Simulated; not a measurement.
# Quasiparticle gap of YAs (honeycomb monolayer)

Wanted: the gap of YAs (honeycomb monolayer) with a many-body correction, and the time that it takes.

Main program and level: unnamed code; PBE, then G0W0 on it, plane waves, PAW.

## (1) The starting structure

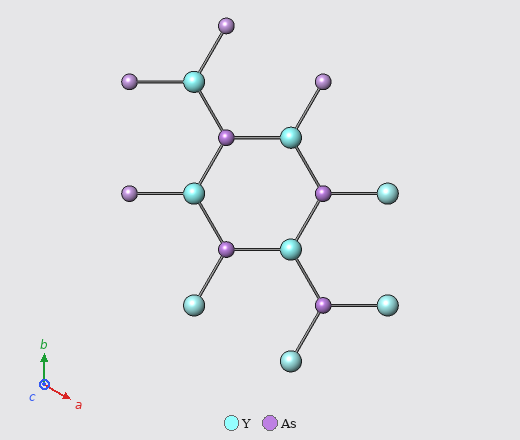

Start, viewed from above; yttrium teal, arsenic purple. 2×2×1 cells are drawn. Some periodic images of atoms are drawn too.

The cell holds 2 atoms: 1 Y and 1 As. Cell: a = 4.699 Å, b = 4.699 Å, c = 23.200 Å, α = 90.0°, β = 90.0°, γ = 120.0°. Vacuum lies along c.

The structure was relaxed with PBE. The runs that relaxed it are not among those shown. The default PAW set here is soft_2. Its files were made with PBE. The Coulomb interaction is cut off across the vacuum.

## (2) The PBE band structure

Levels along a band path and on the mesh show where this functional puts the band edges.

This step: DFT, PBE, plane waves, PAW.

Input file input.yaml:

```yaml
crystal:
  lattice:
    - [4.6985374882, 0.0, 0.0]
    - [-2.3492687441, 4.0690528254, 0.0]
    - [0.0, 0.0, 23.2]
  atoms:
    - { symbol: "Y", position: [0.3333333333, 0.6666666667, 0.4999703186] }
    - { symbol: As, position: [0.6666666667, 0.3333333333, 0.5000296814] }
  periodic: [true, true, false]
kpoints:
  mp_grid: { grid: [6, 6, 1] }
  band_path:
    path:
      - [0, 0, 0]
      - [0.5, 0, 0]
      - [0.3333333333333, 0.3333333333333, 0]
      - [0, 0, 0]
    npoints: 10
hamiltonian:
  xc: pbe
scf:
  occupations: { method: fermi_dirac, width: 0.02 }
  n_extra_bands: 4
output:
  eigenvalues: true
  write_density: true
  write_potential: true
  elf: true
  volumetric_format: npy
```

Run with:

```bash
dft run input.yaml --threads 8 --pin off --max-ram 13824MiB --backend cpu --events-out ev --progress --plain --runs-dir out
```

Numbers of over 12 decimals in the logs are rounded to 6 here.

The program printed:

```text
scf.n_extra_bands = 4 over 13 filled bands (N_el = 26.0): the run solves 17 bands
Engine: dft, aarch64-unknown-linux-gnu
Pseudopotentials: kind: paw
Pseudopotential: Y, paw, valence charge 11, recommended cutoff 420 eV (normal), Y.paw
Pseudopotential: As, paw, valence charge 15, recommended cutoff 420 eV (normal), As.paw
Functional definition: PBE
  parameter kappa = 0.804
  parameter beta = 0.066725
  exchange = pbe_x(kappa = kappa, mu = beta*pi^2/3)
  correlation = pbe_c(beta = beta)
Crystal: 2 atoms, lattice volume = 443.551 Å³
Basis set: ecut = 420 eV, 8675 PW (Γ)
Bands: 17, of which v1, the nominal top of the filled ones, is band 13 counted from 1 (12 counted from 0)
Symmetry: 6 space group operations
Space group: P3m1 (ITA 156), of the structure as read, at distance tolerance 7.6e-5 Å
k-points: 7 of 36 (time reversal used)
Non-local potential: Y, projectors of the file, l = 0: 3, l = 1: 2, l = 2: 2, l = 3: 1
Non-local potential: As, projectors of the file, l = 0: 2, l = 1: 2, l = 2: 3, l = 3: 1
PAW form: soft (Blöchl's): semilocal exchange-correlation on the pseudo side does not see the compensation charge
PAW one-centre angular grid: Y, 590 points (default); XC on 64 Gauss nodes
PAW one-centre angular grid: As, 590 points (default); XC on 64 Gauss nodes
Initial density: superposition of atomic densities (neutral atoms: chi_scale 0, normalization atom), corrected by the library's trained network
Initial wavefunctions: pseudopotential atomic-orbital guess
Functional: x = pbe(κ = 0.804, μ = 0.219515), c = pbe(β = 0.066725)
SCF iter   1: F=—  HF=-8705.569425 eV  |F-HF|=—  |Δ(HF+E_count)|=         —  Δρ=1.04e-3  dr2=5.49e-3  ethr=1.77e-3  ⟨swp⟩=9.4  Hψ=765  notcnv=0
preconditioner: auto → Resta (q_TF=auto, 1.700 Å⁻¹)  ε∞=1.8  [insulator: Δε(μ)=1.658 eV  Ē_g=5.555 eV  σ=0.020 eV  W_gap=1.00  n_scr=42 (ndim 8)  ℏωp=5.0 eV  f_vac=0.786  D(μ)=0.00/eV (n_scr^D=0)  ε∞_Penn≈1.8  vacuum switching on, ρ_ref=2.2e-3 e/Å³]
SCF iter   2: F=—  HF=-8705.568214 eV  |F-HF|=—  |Δ(HF+E_count)|=   1.21e-3  Δρ=4.61e-4  dr2=1.00e-3  ethr=2.11e-5  ⟨swp⟩=3.6  Hψ=332  notcnv=0
SCF iter   3: F=—  HF=-8705.568729 eV  |F-HF|=—  |Δ(HF+E_count)|=   5.15e-4  Δρ=1.03e-4  dr2=8.75e-5  ethr=3.86e-6  ⟨swp⟩=2.7  Hψ=211  notcnv=0
SCF iter   4: F=—  HF=-8705.568792 eV  |F-HF|=—  |Δ(HF+E_count)|=   6.31e-5  Δρ=3.93e-5  dr2=1.15e-5  ethr=3.36e-7  ⟨swp⟩=3.0  Hψ=235  notcnv=0
SCF iter   5: F=—  HF=-8705.568799 eV  |F-HF|=—  |Δ(HF+E_count)|=   7.44e-6  Δρ=1.09e-5  dr2=1.55e-6  ethr=4.44e-8  ⟨swp⟩=3.3  Hψ=239  notcnv=0
SCF iter   6: F=—  HF=-8705.568800 eV  |F-HF|=—  |Δ(HF+E_count)|=   9.15e-7  Δρ=4.30e-6  dr2=4.48e-7  ethr=5.96e-9  ⟨swp⟩=2.6  Hψ=171  notcnv=0
SCF iter   7: F=-8705.568800 eV  HF=-8705.568800 eV  |F-HF|=4.75e-8  |Δ(HF+E_count)|=   4.93e-8  Δρ=1.86e-6  dr2=1.27e-8  ethr=3.85e-10  ⟨swp⟩=3.7  Hψ=480  notcnv=0
SCF 1 converged in 7 iterations: F = -8705.568800 eV  dr2 = 1.27e-8
  greatest PAW one-centre occupation: 0.999 electrons in one spin orbital (limit 2), on the As atom at site 1 (counted from 0), in its partial waves of l = 2
NSCF: frozen V_eff on 31 k-points
WARN: The output density's exchange-correlation potential varies sharply where the density is thin. Do not read a vacuum level from v_tot or v_xc, or from such a field of the output density. On a cell that repeats whose density bears no net charge and no dipole along the vacuum's axis use v_es (v_loc + v_h of the components); under efield.dipole_correction with no amplitude use v_es + v_field, which holds any externa [...]
SCF converged after 7 iterations
Free energy (F): -8705.568800 eV
Harris-Foulkes:  -8705.568800 eV  (|F-HF|=4.75e-8)
Internal energy: -8705.568800 eV  (E = F + TS)
E sigma→0 (E₀):  -8705.568800 eV
Fermi energy:    -3.652025 eV
--- Per-component energies (eV) ---
  E_band       = -689.357217
  E_kinetic    = 407.424226
  E_local      = -19308.703434  (includes V_loc(G=0)·N_el)
  E_nonlocal   = -621.027904
  E_hartree    = 9465.701450
  E_xc         = -251.986398
  E_vxc        = -277.428307  (∫ρ·V_xc dr)
  E_paw        = -4660.451055  (= ΣΔE_a)
  E_vpaw       = 178.969773  (= ΣTr[D̂ρ^β])
  E_aug_tail   = 0.000011  (compensation charges beyond the density's cutoff)
  E_ewald      = 6263.474304
  E_smearing   = -0.000000  (= −TS)
  E_closure    = -0.000000  (closes the sum)
  Σ components = -8705.568800   (vs F -8705.568800, Δ=0.00e0)
--- Band table (eV; the first three rows and the last of 7) ---
  k-point 0: bands = [... 9 lower, -13.3483, -5.5262, -5.5262, -4.7338, -2.8293, -1.5116, -1.5116, -0.5923]
  k-point 1: bands = [... 9 lower, -13.2329, -5.7459, -5.3216, -4.7760, -2.6273, -1.5913 (-1.5913°), -1.3788, -0.1530]
  k-point 2: bands = [... 9 lower, -12.9948, -5.9988, -4.8465, -4.8229, -2.2534, -1.7394, -1.1703, -1.1537]
  k-point 6: bands = [... 9 lower, -12.8096, -5.7139, -4.8648, -4.8379, -2.4703, -2.4082, -1.9626, -0.2699]
  ° read free of the cell's end (the report's vacuum.weakly_bound_levels)
```

Elapsed: 2.3 s, on 8 threads of Arm Neoverse V1, shared host; peak memory 0.74 GiB.

In the SCF lines HF is the Harris–Foulkes energy and dr2 the Hartree energy of the density residual, in eV; the loop may stop once dr2 is under the threshold and the program's other checks hold. Hψ counts applications of the Hamiltonian.

This step gave:

```yaml
filled_bands: 13
gap: 1.668 eV
valence_top_at: M
conduction_bottom_at: Γ
least_direct_gap: 1.905 eV
cell_height: 23.2 Å
thickness_between_outer_atoms: 0.001377 Å
ionisation_potential_top_face: 4.499 eV
electron_affinity_top_face: 2.832 eV
```

Over mesh and path the gap is 1.668 eV, from k = (0.500, 0.000, 0.000) to k = Γ. The least direct gap found is 1.905 eV, at k = Γ. The program's warnings for this run: xc potential rough in thin density.

The electronic bands at the labelled points (eV, zero at the top of the highest nominally filled band):

```
point  band 10  band 11  band 12  band 13  band 14  band 15  band 16  band 17
    Γ    -8.85    -1.03    -1.03    -0.24     1.67     2.99     2.99     3.90
    M    -8.38    -1.55    -0.38     0.00     2.44     2.56     2.69     3.41
    K    -8.31    -1.22    -0.37    -0.34     2.03     2.09     2.53     4.23
    Γ    -8.85    -1.03    -1.03    -0.24     1.67     2.99     2.99     3.90
```

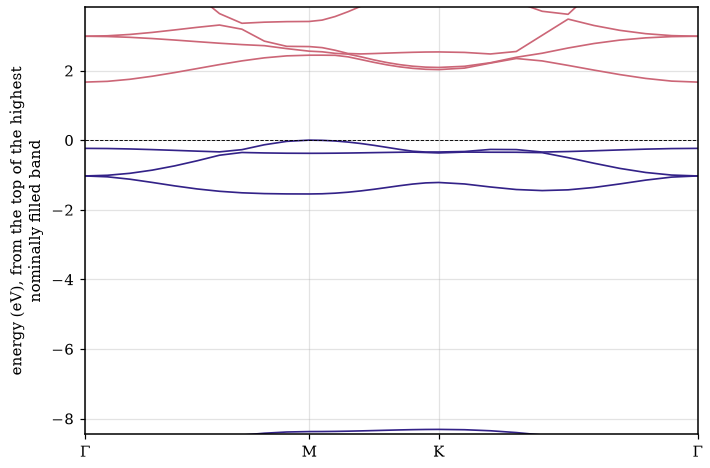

Electronic bands along the path; lines of filled and empty bands in two colours.

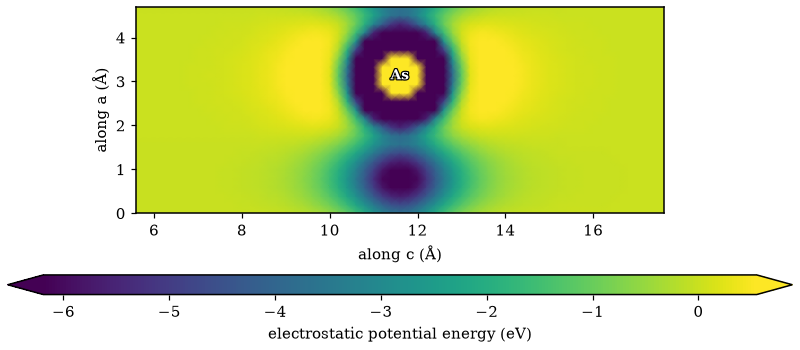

Electrostatic potential energy in the ca plane at fractional y = 0.333, with atoms of As within 0.2 Å of it. With pseudopotentials it is smooth inside the atoms' cores, unlike the true potential. The far vacuum is left out of the map.

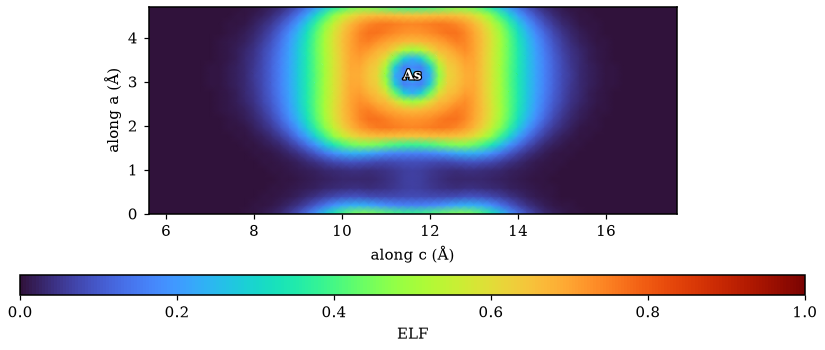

ELF in the ca plane at fractional y = 0.333, with atoms of As within 0.2 Å of it. It is the smooth field of the valence electrons, not physical close to the nuclei. The far vacuum is left out of the map.

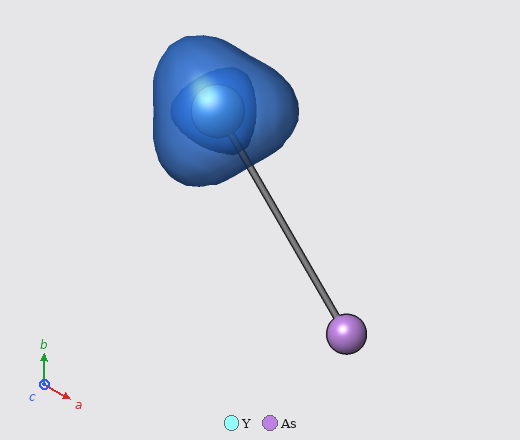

Surface of ELF = 0.8.

## (3) The quasiparticle correction

G0W0 replaces the xc potential by a self-energy built once from the orbitals of the start. Levels are corrected in the window of bands that the input names, at points of the mesh.

This step: G0W0 on PBE, plane waves, PAW.

input.yaml, the sections that differ from step 2:

```yaml
kpoints:
  mp_grid: { grid: [6, 6, 1] }
scf:
  occupations: { method: fixed }
  convergence: { dr2_threshold: 1.0e-10 }
gw:
  n_empty_bands: 589
  ecut_chi: 70.0
  qp_bands: [v2, c2]
  qp_kpoints: band_edges
  screening: { model: contour_deformation }
# crystal, hamiltonian: as in step 2
# output: removed
```

The program printed:

```text
[...]
Crystal: 2 atoms, lattice volume = 443.551 Å³
Basis set: ecut = 420 eV, 8675 PW (Γ)
Bands: 17, of which v1, the nominal top of the filled ones, is band 13 counted from 1 (12 counted from 0)
Symmetry: 6 space group operations
[...]
k-points: 7 of 36 (time reversal used)
[...]
SCF iter   1: F=—  HF=-8705.568870 eV  |F-HF|=—  |Δ(HF+E_count)|=         —  Δρ=1.03e-3  dr2=5.57e-3  ethr=1.77e-3  ⟨swp⟩=6.1  Hψ=597  notcnv=0  defer=12
[...]
SCF iter   9: F=-8705.568800 eV  HF=-8705.568800 eV  |F-HF|=2.55e-11  |Δ(HF+E_count)|=   1.89e-9  Δρ=7.61e-8  dr2=2.94e-11  ethr=1.00e-12  ⟨swp⟩=11.6  Hψ=551  notcnv=0
SCF 1 converged in 9 iterations: F = -8705.568800 eV  dr2 = 2.94e-11
[...]
NSCF: frozen V_eff on 7 k-points
G₀W₀ screening: q 1/7
[... further progress lines ...]
SCF converged after 9 iterations
Free energy (F): -8705.568800 eV
[...]
Internal energy: -8705.568800 eV  (E = F + TS)
E sigma→0 (E₀):  -8705.568800 eV
Fermi energy:    -4.496954 eV
[...]
--- Band table (eV; the first three rows and the last of 7) ---
  k-point 0: bands = [... 9 lower, -13.3485, -5.5264, -5.5264, -4.7340, -2.8294, -1.5118, -1.5118, -0.5925]
  k-point 1: bands = [... 9 lower, -13.2331, -5.7460, -5.3218, -4.7761, -2.6275, -1.5915 (-1.5915°), -1.3790, -0.1539]
  k-point 2: bands = [... 9 lower, -12.9950, -5.9989, -4.8467, -4.8231, -2.2535, -1.7396, -1.1704, -1.1539]
  k-point 6: bands = [... 9 lower, -12.8098, -5.7140, -4.8650, -4.8380, -2.4705, -2.4084, -1.9628, -0.2701]
  ° read free of the cell's end (the report's vacuum.weakly_bound_levels)
--- G₀W₀: contour deformation, 6 samples at zero and on the imaginary axis and 2 off it, 36 q-points, 589 empty bands' worth ---
  eigenvalues of the whole cell's RPA ε∞ on this k-mesh (on a slab, of 1 + 4πα/V) = 1.1421, 2.0770, 2.0770; static W/v taken at q = 0 is 0.679717
  gw.qp_kpoints: band_edges: 7 of 7 stored k-points solved, in 1 pass; an edge of the gap read off the rows below is read off those points alone
    ik  band        ε_KS         Σx   Σc(E_QP)       V_xc       Z   E_QP_lin       E_QP  E_QP is
     0    12     -5.5264   -15.7485     1.6076   -13.3789  0.6941    -6.3194    -6.2884  root
     0    13     -4.7340   -12.1475     1.2261    -9.8815  0.7298    -5.8196    -5.7739  root
     0    14     -2.8294    -3.7531    -3.3024    -7.6422  0.7554    -2.2296    -2.2427  root
     0    15     -1.5118    -7.8357    -4.7924   -13.5703  0.6842    -0.5133    -0.5696  root
     1    12     -5.3218   -15.7627     1.5133   -13.4802  0.7008    -6.1190    -6.0909  root
     1    13     -4.7761   -12.3942     1.1641   -10.2320  0.7251    -5.8165    -5.7742  root
     1    14     -2.6275    -4.1456    -3.5409    -8.3330  0.7438    -1.9632    -1.9809  root
     1    15     -1.5915    -7.7497    -4.6958   -13.3863  0.6884    -0.5971    -0.6506  root
     2    12     -4.8467   -12.8246     1.0577   -10.8405  0.7171    -5.8082    -5.7731  root
     2    13     -4.8231   -15.8548     1.3253   -13.7492  0.7162    -5.6275    -5.6033  root
     2    14     -2.2535    -4.8185    -4.0598    -9.6151  0.7202    -1.4892    -1.5168  root
     2    15     -1.7396    -7.6069    -4.5281   -13.0732  0.6955    -0.7525    -0.8014  root
     3    12     -4.8759   -13.0183     1.0104   -11.1148  0.7136    -5.8018    -5.7690  root
     3    13     -4.4970   -16.0101     1.2642   -13.9547  0.7253    -5.3100    -5.2881  root
     3    14     -2.0565    -4.8742    -4.2540    -9.8506  0.7107    -1.3059    -1.3341  root
     3    15     -1.9407    -7.8337    -3.8271   -12.5383  0.7258    -1.0319    -1.0632  root
     4    12     -5.0006   -15.7478     1.4140   -13.5367  0.7119    -5.8241    -5.7978  root
     4    13     -4.8249   -12.7279     1.0854   -10.6989  0.7192    -5.8065    -5.7686  root
     4    14     -2.3497    -4.6560    -3.9169    -9.2902  0.7266    -1.6076    -1.6324  root
     4    15     -1.8501    -7.3302    -4.3357   -12.5747  0.7032    -0.8987    -0.9412  root
     5    12     -4.8536   -13.0475     1.0122   -11.1385  0.7144    -5.7832    -5.7505  root
     5    13     -4.6854   -15.5008     1.3892   -13.2432  0.7246    -5.5829    -5.5539  root
     5    14     -2.1455    -6.9135    -3.9893   -11.7703  0.7171    -1.2447    -1.2779  root
     5    15     -2.1172    -7.6157    -3.7527   -12.2296  0.7266    -1.2259    -1.2560  root
     6    12     -4.8650   -14.4041     1.4966   -11.9139  0.7280    -5.8985    -5.8585  root
     6    13     -4.8380   -13.1911     0.9907   -11.3155  0.7137    -5.7543    -5.7229  root
     6    14     -2.4705    -8.8915    -3.4292   -13.2421  0.7325    -1.5213    -1.5490  root
     6    15     -2.4084    -6.6429    -3.7723   -11.2555  0.7260    -1.5402    -1.5680  root
```

It took 4.4 min on 8 threads; peak memory 10 GiB; 34 min of CPU time.

Numbers from this step:

```
bands summed                                    : 602
plane waves in the screening matrix             : 589
q-points in the mesh                            : 36
G0W0 gap over the corrected points              : 3.045 eV
k of the valence top                            : 0, -0.5, 0
k of the conduction bottom                      : 0, 0, 0
starting gap on the mesh                        : 1.668 eV
Z at the valence top                            : 0.7253
Z at the conduction bottom                      : 0.7554
least direct G0W0 gap over the corrected points : 3.531 eV
```

Over all 7 irreducible mesh points the G0W0 gap is 3.045 eV, from k = (0.000, -0.500, 0.000) to k = Γ. The PBE gap of this run on the mesh is 1.668 eV. The two states that bound the G0W0 gap lie that far apart at the start, so the correction of the gap is 3.045 − 1.668 = +1.377 eV.

Labels follow the order of the start: v1 is the top filled band, c1 the lowest empty one; levels that stay degenerate share a row, the window can cut a multiplet, doubted levels are not marked in this list, bands outside the window were not corrected, and the list may be a part of the corrected levels. The levels before and after the correction (eV, zero at the valence-band top of each column):

|  | conduction bottom | valence top |
| --- | --- | --- |
| Kohn-Sham | 1.67 | 0.00 |
| G0W0 | 3.05 | 0.00 |

```csv
,level,occupation,energy (eV)
Kohn-Sham,Γ v2,2,-1.029
Kohn-Sham,Γ v1,2,-0.237
Kohn-Sham,Γ c1,0,1.668
Kohn-Sham,Γ c2,0,2.985
Kohn-Sham,(0 -0.5 0) v2,2,-0.379
Kohn-Sham,(0 -0.5 0) v1,2,0.000
Kohn-Sham,(0 -0.5 0) c1,0,2.440
Kohn-Sham,(0 -0.5 0) c2,0,2.556
G0W0,Γ v2,2,-1.000
G0W0,Γ v1,2,-0.486
G0W0,Γ c1,0,3.045
G0W0,Γ c2,0,4.719
G0W0,(0 -0.5 0) v2,2,-0.481
G0W0,(0 -0.5 0) v1,2,0.000
G0W0,(0 -0.5 0) c1,0,3.954
G0W0,(0 -0.5 0) c2,0,4.225
```

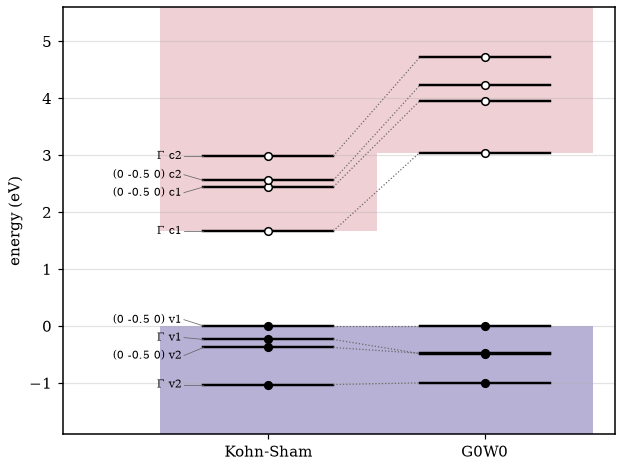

Levels before and after the correction. Shaded: valence and conduction bands. Filled marks are occupied levels, open marks empty ones.

The parts of the quasiparticle energy for the two states that bound the G0W0 gap, in eV on the run's own scale (QP = start + Σx + Σc − Vxc, with Σc at the quasiparticle energy):

| edge | k | band | start | Σx | Σc | Vxc | Z | QP |
| --- | --- | --- | --- | --- | --- | --- | --- | --- |
| valence top | (0.000, -0.500, 0.000) | 13 | −4.497 | −16.010 | 1.264 | −13.955 | 0.725 | −5.288 |
| conduction bottom | Γ | 14 | −2.829 | −3.753 | −3.302 | −7.642 | 0.755 | −2.243 |

[end of part 1 of 2]

[Paths, hosts, dates, memory and timing lines, banners, echoed tables and standing remarks are left out of the program output.]

[Logs are printed without paths, hosts, clocks, repeated set-up lines and the standing remarks that a program may print on its own settings, such as how far it seeks lower states.]

[Runs of the session that timed out or met a known fault of the program may be left out.]

[Cells called generated may have been cut or substituted from an entry of the Crystallography Open Database or the Materials Project.]

[Hosts, paths, dates, database ids (printed as entryN), source tags and the programs' standing remarks are cut or masked in the printed files.]
